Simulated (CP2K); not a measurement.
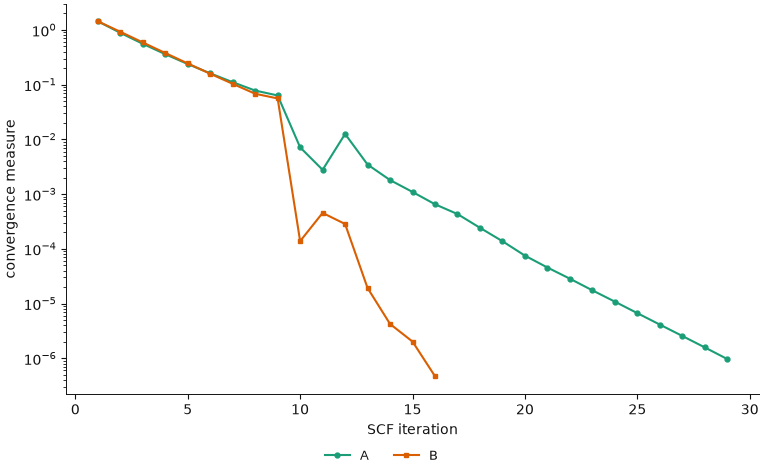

Two SCF runs that differ in one setting.
The run: AlF2H (SMILES [F][AlH][F]), by RHF G0W0, ccGRB-D (CP2K 2026.2).

A: level_shift set to 1.0
B: usual settings

How did each SCF end?

Answer. Run B converged in 16 iterations. Run A converged in 29 iterations. A level shift pushes the empty orbitals up, which shortens each step: safer, but slower. Both end at the same energy within 1 meV.

Of two timed runs behind this (inputs of 4 atoms), the shorter took 51 s of wall time and the longer 54 s, on one thread of Arm Neoverse N1. The hosts were shared with other jobs.
